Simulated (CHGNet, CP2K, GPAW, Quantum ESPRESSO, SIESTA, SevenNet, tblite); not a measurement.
# Running Sn(100)/C(100) interface (94 atoms) with GPAW

How do the settings of GPAW change the result for Sn(100)/C(100) interface (94 atoms)? A plane-wave run serves as the yardstick.

Main program and level: GPAW 26.7.0; the method is named at each step.

### 1. The starting structure

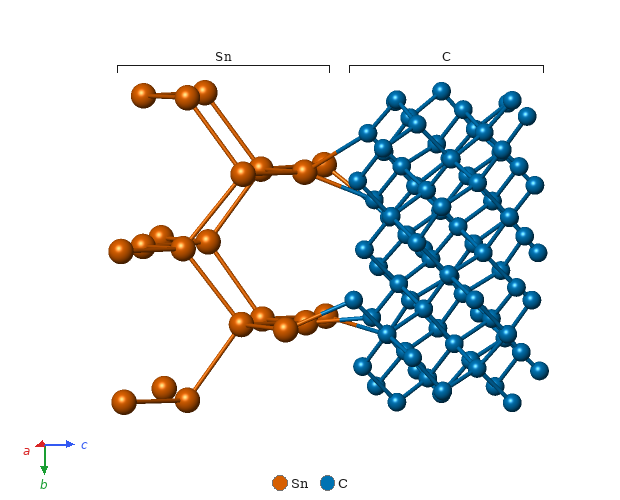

The cell as given, from the side, with the c axis across the page (tin orange, carbon blue). Bonds to atoms that aren't drawn are left out. Some periodic images of atoms are drawn too.

The cell holds 94 atoms: 16 Sn and 78 C. Cell: a = 9.094 Å, b = 9.094 Å, c = 23.441 Å, α = 90.0°, β = 90.0°, γ = 90.0°. Diamond-structure Sn(100), 2 repeat layers, 4 surface cells, strained -0.90 and -0.90 %; diamond-structure C(100), 3 layers, 13 cells, -0.00 and -0.00 %; outer planes 2.08 Å apart, 12 Å of vacuum above; not relaxed, displaced by a Gaussian of 0.02 Å. Then every atom was moved at random, 0.03 Å r.m.s. a Cartesian component. Regions: Sn, 16 atoms (16 Sn); C, 78 atoms (78 C). Vacuum lies along c.

The yardstick, on the same geometry:

- method: Kohn-Sham DFT, PBE, SSSP efficiency 1.3.0 pseudopotentials, plane waves (Quantum ESPRESSO 7.5); sssp-pbe-1.3.0-efficiency, cutoffs 45/360 Ry, Γ point
- r.m.s. force component: 1.493 eV/Å
- longest force: 5.663 eV/Å
- time: 8.7 min on 4 MPI ranks of Arm Neoverse V2, shared host
- CPU time: 35 min

### 2. PBE, LCAO dzp, h 0.2 Å

Method: Kohn-Sham DFT, PBE, PAW, atomic orbitals (dzp).

run.py reads:

```python
import numpy as np
from ase.io import read
from gpaw import GPAW, FermiDirac

atoms = read("structure.xyz")
atoms.calc = GPAW(
    mode="lcao",
    basis="dzp",
    h=0.2,
    xc="PBE",
    kpts={"size": (1, 1, 1), "gamma": True},
    occupations=FermiDirac(0.05),
    maxiter=200,
    symmetry={"point_group": False},
    txt="gpaw.txt",
)
energy = atoms.get_potential_energy(force_consistent=True)
forces = atoms.get_forces()
print(f"energy {energy:.6f} eV")
print("forces (eV/A)")
for i, (a, f) in enumerate(zip(atoms, forces)):
    print(f"{i:4d} {a.symbol:2s} {f[0]:10.5f} {f[1]:10.5f} {f[2]:10.5f}")
print(f"Fermi level {atoms.calc.get_fermi_level():.4f} eV")
for k in range(len(atoms.calc.get_ibz_k_points())):
    for s in range(atoms.calc.get_number_of_spins()):
        e = atoms.calc.get_eigenvalues(kpt=k, spin=s)
        n = np.searchsorted(e, atoms.calc.get_fermi_level())
        print(f"k {k} spin {s} levels about the Fermi level:", np.round(e[max(n - 6, 0):n], 4).tolist(), "|", np.round(e[n:n + 6], 4).tolist())
```

structure.xyz reads:

```xyz
94
Lattice="9.09410 0.00000 0.00000 0.00000 9.09410 0.00000 0.00000 0.00000 23.44054" Properties=species:S:1:pos:R:3 pbc="T T T"
Sn 0.03556 9.05054 6.03477
Sn 2.31945 0.04329 7.57036
Sn 2.26052 2.33282 9.26159
Sn 0.05757 2.28980 10.88461
Sn 0.00546 4.51877 5.93796
Sn 2.26461 4.52923 7.66295
Sn 2.31090 6.83603 9.31035
Sn 0.02610 6.84204 10.92939
Sn 4.58879 0.04165 6.01906
Sn 6.84104 9.08373 7.64748
Sn 6.88360 2.27671 9.34012
Sn 4.65054 2.30608 10.90571
Sn 4.48667 4.57615 5.98906
Sn 6.87296 4.52650 7.52230
Sn 6.83585 6.79748 9.28316
Sn 4.58352 6.83513 10.93782
C 7.19016 8.02300 13.00176
C 4.40527 7.68188 13.92673
C 5.35906 8.43978 14.73238
C 6.17153 7.36513 15.64539
C 5.05032 6.65415 16.61981
C 6.47218 0.02428 17.44023
C 5.15172 6.63951 13.00950
C 2.25697 6.24274 13.78890
C 3.28152 7.03847 14.76098
C 3.98558 5.95927 15.61679
C 2.99360 5.30322 16.63059
C 4.36644 7.69343 17.43226
C 7.86240 2.41448 12.94129
C 5.09261 2.08710 13.90657
C 6.13106 2.75606 14.79942
C 6.83021 1.78781 15.64492
C 5.79649 1.02218 16.50026
C 7.12823 3.50114 17.43742
C 5.74101 1.07392 12.97035
C 2.92939 0.72598 13.86039
C 3.98112 1.46806 14.81747
C 4.68383 0.39432 15.71712
C 3.66756 8.75680 16.54574
C 5.09615 2.07527 17.46320
C 3.71421 8.76589 12.95254
C 0.88349 8.41095 13.80742
C 1.97278 9.06491 14.69628
C 2.60755 8.02209 15.66133
C 1.60256 7.39459 16.56730
C 2.97213 0.66651 17.42335
C 1.57155 7.31966 12.99919
C 7.88759 7.00964 13.83250
C 8.92004 7.66514 14.75043
C 0.48790 6.70808 15.63718
C 8.62912 5.92708 16.59496
C 0.89095 8.41150 17.52016
C 8.62257 5.96036 12.92324
C 5.78721 5.59233 13.91266
C 6.81475 6.29257 14.80575
C 7.51027 5.22201 15.65101
[... 34 atom lines left out ...]
C 8.19588 4.23594 14.78325
C 8.92431 3.12482 15.63789
C 7.87613 2.44577 16.57832
C 0.17606 4.89490 17.37835
```

Run with:

```sh
> OMP_NUM_THREADS=1 python run.py > output.txt
```

The program printed:

```text
energy -660.270404 eV
forces (eV/A)
   0 Sn   -0.25412   -0.06320   -1.04263
   1 Sn   -0.02930   -0.02721    1.21144
   2 Sn    0.94453   -0.72250   -0.36745
   3 Sn   -0.07015    0.07493    3.26554
   4 Sn    0.49252   -0.05075   -0.84614
   5 Sn   -0.33391    0.61718    0.24015
   6 Sn   -0.01881    0.11680   -0.97477
   7 Sn    0.21377    0.11396    2.10374
   8 Sn    0.12994    0.07454   -1.03520
   9 Sn    0.10881    0.01920    0.84369
  10 Sn    0.05042    0.14290   -1.67547
  11 Sn   -0.63312   -0.03456    2.07983
  12 Sn    0.36954    0.04847   -0.68623
  13 Sn   -0.47087   -0.05211    1.05143
  14 Sn   -0.07482   -0.12512   -1.02428
  15 Sn   -0.44825   -0.01501    1.56410
  16 C    -1.27108    1.02136    0.99164
  17 C    -1.82381    0.60223   -4.07963
  18 C     1.48310   -0.80099    3.69134
  19 C    -2.36039    0.13198   -0.04933
  20 C     0.32003    0.81055   -0.78834
  21 C     0.66329   -0.86734   -2.60855
  22 C    -0.13540    1.52681    1.97790
  23 C    -0.25845    1.17584    0.42938
[...]
86 C     0.21889    0.23845    0.29133
  87 C    -1.29427    2.21310   -1.57046
  88 C     0.69106    0.45049    1.28292
  89 C     0.87171   -0.48185   -2.11832
  90 C     0.95790   -2.83125   -0.53382
  91 C    -0.45773    0.21524    0.84002
  92 C    -0.31053    0.66920    1.29805
  93 C     0.87829   -0.61093    0.05517
Fermi level 1.1535 eV
k 0 spin 0 levels about the Fermi level: [0.7949, 0.8121, 0.8677, 1.0075, 1.135, 1.1509] | [1.1731, 1.2125, 1.2283, 1.2743, 1.3103, 1.3937]
```

gpaw.txt:

```text
Input parameters:
  mode=LCAO(),
  basis={'default': 'dzp'},
  h=0.2,
  kpts=MonkhorstPack(size=(1, 1, 1), gamma=True),
  maxiter=200,
  occupations=Occupations(name='fermi-dirac', width=0.05, fixmagmom=False),
  symmetry=Symmetry(point_group=False),
  xc=XC(name='PBE')
Unit cell  # Å
| periodic |        x |        y |         z |   lengths |    angles |
|----------|----------|----------|-----------|-----------|-----------|
|      yes | 9.094100 | 0.000000 |  0.000000 |  9.094100 | 90.000000 |
|      yes | 0.000000 | 9.094100 |  0.000000 |  9.094100 | 90.000000 |
|      yes | 0.000000 | 0.000000 | 23.440540 | 23.440540 | 90.000000 |
Number of symmetries: 1
Symmetry operations  # r_c * U_cc + t_c -> r_c
|   | kind |            matrix            |
|---|------|------------------------------|
| 0 |  E   |  1, 0, 0,  0, 1, 0,  0, 0, 1 |
BZ-sampling:
  Number of BZ points: 1
  Number of IBZ points: 1
  Monkhorst-Pack size: [1, 1, 1]
  Monkhorst-Pack shift: [0, 0, 0]
[... lines left out ...]
  Fermi-Dirac:
[... lines left out ...]
    Stencil: 6*3+1=19 point O(h^6) finite-difference Laplacian
xc functional:
  name: PBE with 2 nearest neighbor stencil
interpolation: tri-quintic # 5. degree polynomial
convergence criteria:
- Maximum [total energy] change in last 3 cyles: 0.0005 eV / valence electron
- Maximum integral of absolute [dens]ity change: 0.0001 electrons / valence electron
- Maximum integral of absolute [eigenst]ate change: 4e-08 eV^2 / valence electron
maximum number of iterations: 200
SCF iterations
|iter     |      energy | eigst |  dens |
|---------|-------------|-------|-------|
|iter:   1| -673.186633 |      c|       |
|iter:   2| -667.323210 |      c| -1.05 |
|iter:   3| -743.425441 |      c| -1.08 |
|iter:   4| -785.524668 |      c| -0.88 |
[...]
|iter:  11| -660.283978 |      c| -1.84 |
|iter:  12| -660.162282 |      c| -2.11 |
|iter:  13| -660.149712c|      c| -2.35 |
|iter:  14| -660.087414c|      c| -2.39 |
|iter:  15| -660.108487c|      c| -2.76 |
[...]
|iter:  22| -660.079389c|      c| -3.88 |
|iter:  23| -660.079640c|      c| -3.95 |
|iter:  24| -660.079770c|      c| -4.26c|
Converged in 24 steps
Energy contributions relative to reference atoms: (reference = -2768326.085921)
Energy contributions:
  Kinetic:         478.681750
  Coulomb:        -468.753467
  Zero:             11.219136
  External:          0.000000
  Xc:             -681.036555
  Entropy:          -0.381268
  Spinorbit:         0.000000
  ----------------------------
  Free energy:    -660.270404
  Extrapolated:   -660.079770
dipole moment: (-132.198690, -12.910059, -2.775350)  # |e|*Ang
Fermi level: 1.153
Eigenvalues  # (at kpt = [0.000, 0.000, 0.000])
| band index |      eig [eV] | occ [0-2] |
|------------|---------------|-----------|
|          0 |       -20.520 |     2.000 |
|        ... |               |           |
|        260 |         0.707 |     2.000 |
|        261 |         0.764 |     1.999 |
[...]
|        275 |         1.932 |     0.000 |
|        ... |               |           |
|        325 |         7.565 |     0.000 |
Gap: 0.022 eV
Transition (v -> c):
  (s=0, k=0, n=267, [0.00, 0.00, 0.00]) -> (s=0, k=0, n=268, [0.00, 0.00, 0.00])
No difference between direct/indirect transitions
```

Banners, paths, timers and routine set-up lines are dropped from the logs unmarked, and long logs keep their key lines alone; longer cuts are marked.

Against the reference:

| Quantity | Value |
| --- | --- |
| r.m.s. force component | 1.507 eV/Å |
| r.m.s. difference of force components | 145.4 meV/Å |
| longest difference of force vectors | 550.8 meV/Å |
| force difference over r.m.s. force | 9.738 % |
| slope of forces against the reference's | 1.004 |
| correlation of force components | 0.9953 |
| spacing of highest filled and lowest empty level | 0.0222 eV |

Length of the force difference by element (eV/Å):

| element | atoms | mean | most |
| --- | --- | --- | --- |
| C | 78 | 0.25 | 0.55 |
| Sn | 16 | 0.051 | 0.074 |

Levels nearest the highest filled one (eV from it): -0.36, -0.34, -0.28, -0.14, -0.02, 0.00, 0.02, 0.06, 0.08, 0.12, 0.16, 0.24.

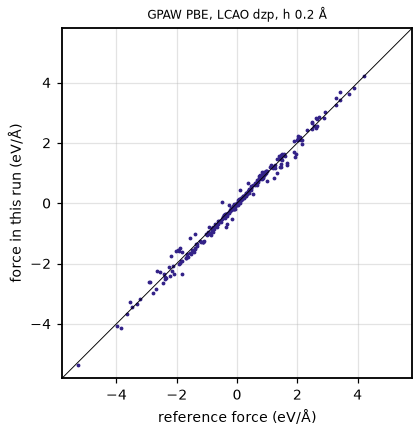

Force components against those of the reference; the line marks equality.

The surroundings of C43, picked at random, nearest first, numbered as they follow in the input and with coordinates relative to it.

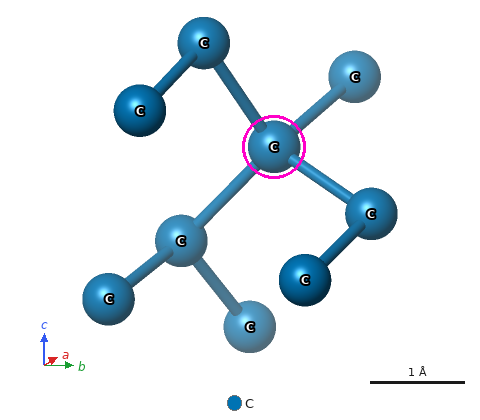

The atoms of the table, within 2.5 Å (arrows a, b, c point along x, y, z); some may hide others; the central atom is ringed.

| atom | x | y | z | distance (Å) | Fx | Fy | Fz (eV/Å) |
| --- | --- | --- | --- | --- | --- | --- | --- |
| C43 | 0.00 | 0.00 | 0.00 | 0.00 | -1.59 | 1.16 | 2.66 |
| C36 | 0.96 | 0.76 | -0.84 | 1.48 | 2.69 | -0.24 | -2.35 |
| C42 | -1.09 | -0.65 | -0.89 | 1.55 | 0.18 | -0.88 | -0.07 |
| C44 | 0.63 | -1.04 | 0.97 | 1.56 | 0.59 | 1.64 | -1.25 |
| C74 | -0.65 | 1.16 | 0.93 | 1.63 | -3.34 | -4.13 | -1.27 |
| C25 | 1.31 | -2.03 | 0.06 | 2.41 | 1.44 | -2.50 | 0.01 |
| C47 | -0.40 | -1.75 | -1.70 | 2.47 | -0.70 | 0.34 | -0.54 |
| C41 | 1.74 | -0.30 | -1.74 | 2.48 | 0.34 | -0.47 | 1.18 |
| C77 | -1.83 | 0.41 | -1.64 | 2.49 | 0.82 | -1.79 | -2.33 |

Atoms are counted from 1 here, from 0 in the log.

Forces lie 9.7 % from the reference's.

The difference per atom is largest on C (0.25 eV/Å on average, against 0.051 on Sn).

### 3. revPBE, LCAO dzp, h 0.2 Å

Method: Kohn-Sham DFT, revPBE, PAW, atomic orbitals (dzp).

Changes to run.py since step 2:

```diff
@@ -9,3 +9,3 @@
     h=0.2,
-    xc="PBE",
+    xc="revPBE",
     kpts={"size": (1, 1, 1), "gamma": True},
```

structure.xyz is that of step 2.

The program printed:

```text
energy -627.262031 eV
forces (eV/A)
   0 Sn   -0.26226   -0.06294   -1.17798
   1 Sn   -0.03274   -0.03092    1.19981
   2 Sn    0.96142   -0.73706   -0.35515
   3 Sn   -0.06397    0.06704    3.23912
   4 Sn    0.50394   -0.05022   -0.97717
   5 Sn   -0.34082    0.62811    0.21186
[...]
91 C    -0.45388    0.21749    0.83509
  92 C    -0.31073    0.67317    1.30720
  93 C     0.87741   -0.61892    0.16818
Fermi level 1.2462 eV
k 0 spin 0 levels about the Fermi level: [0.8815, 0.905, 0.9593, 1.1062, 1.2265, 1.2411] | [1.2748, 1.3015, 1.3177, 1.365, 1.3999, 1.4779]
```

gpaw.txt:

```text
Input parameters:
  mode=LCAO(),
  basis={'default': 'dzp'},
  h=0.2,
  kpts=MonkhorstPack(size=(1, 1, 1), gamma=True),
  maxiter=200,
  occupations=Occupations(name='fermi-dirac', width=0.05, fixmagmom=False),
[... lines left out ...]
  Fermi-Dirac:
[... lines left out ...]
convergence criteria:
- Maximum [total energy] change in last 3 cyles: 0.0005 eV / valence electron
[... lines left out ...]
Converged in 28 steps
[... lines left out ...]
  Free energy:    -627.262031
[... lines left out ...]
Fermi level: 1.246
[... lines left out ...]
|        ... |               |           |
|        325 |         7.696 |     0.000 |
Gap: 0.034 eV
Transition (v -> c):
  (s=0, k=0, n=267, [0.00, 0.00, 0.00]) -> (s=0, k=0, n=268, [0.00, 0.00, 0.00])
No difference between direct/indirect transitions
```

Against the reference:

```yaml
r_m_s_force_component: 1.501 eV/Å
r_m_s_difference_of_force_components: 183.1 meV/Å
longest_difference_of_force_vectors: 687.8 meV/Å
force_difference_over_r_m_s_force: 12.26 %
slope_of_forces_against_the_reference_s: 0.9982
correlation_of_force_components: 0.9925
spacing_of_highest_filled_and_lowest_empty_level: 0.0337 eV
```

Against the first run (9.7 %), the force difference from the reference is 12 %; the model has changed, so this is no error of the program alone.

The difference per atom is largest on C (0.30 eV/Å on average, against 0.098 on Sn).

### 4. The ladder

Differences are against the plane-wave reference, forces as r.m.s. over components; share is that over the reference's r.m.s. force, slope the least-squares factor from reference forces to these. Total energies of different programs have different zeros and aren't compared.

| run | Δ force, r.m.s. (meV/Å) | share (%) | slope | cores | CPU time | memory (GiB) |
| --- | --- | --- | --- | --- | --- | --- |
| reference | - | - | - | 4 | 35 min | 4.3 |
| GPAW PBE, LCAO dzp, h 0.2 Å | 145 | 9.74 | 1.004 | 1 | - | - |
| GPAW revPBE, LCAO dzp, h 0.2 Å | 183 | 12.3 | 0.998 | 1 | - | - |

CPU time is summed over cores on a shared host, where runs went side by side, so it is rough. Memory under MPI is the largest rank's times the ranks.

A second geometry, displaced anew (every atom was moved at random, 0.08 Å r.m.s. a Cartesian component), gives an energy difference that all programs can be tested on. The reference puts it at 227.9 meV/atom.

| run | energy less the first geometry's (meV/atom) | error (meV/atom) | force share at the second geometry (%) |
| --- | --- | --- | --- |
| GPAW PBE, LCAO dzp, h 0.2 Å | 240.4 | 12.5 | 7.95 |
| GPAW revPBE, LCAO dzp, h 0.2 Å | 241.9 | 14.0 | 9.25 |

### 5. Results

| Quantity | Value |
| --- | --- |
| nearest in forces | GPAW PBE, LCAO dzp, h 0.2 Å, 9.7 % |

What this shows: The PBE run in local orbitals differs by 9.7 % (GPAW PBE, LCAO dzp, h 0.2 Å); basis, grid and potentials can all enter. Rows with another functional or a dispersion term differ by 12 % (GPAW revPBE, LCAO dzp, h 0.2 Å), which mixes the change of model with differences of basis and potentials. The energy difference between the two geometries, 228 meV/atom in the reference, is met best by GPAW PBE, LCAO dzp, h 0.2 Å (+12.5) and worst by GPAW revPBE, LCAO dzp, h 0.2 Å (+14). The host structure and its lattice constant were typed by rule, without a check against the phase diagram. The electronic-structure runs sample only Γ, in a cell whose shortest periodic width is 9 Å, which is coarse for a cell with partly filled levels.

[Also dropped from logs without a mark: logging warnings of Python, and SIESTA's first energy breakdown and zero terms.]

[Logs are printed without paths, hosts, clocks, repeated set-up lines and the standing remarks that a program may print on its own settings, such as how far it seeks lower states.]

[Hosts, paths, dates, database ids (printed as entryN), source tags and the programs' standing remarks are cut or masked in the printed files.]
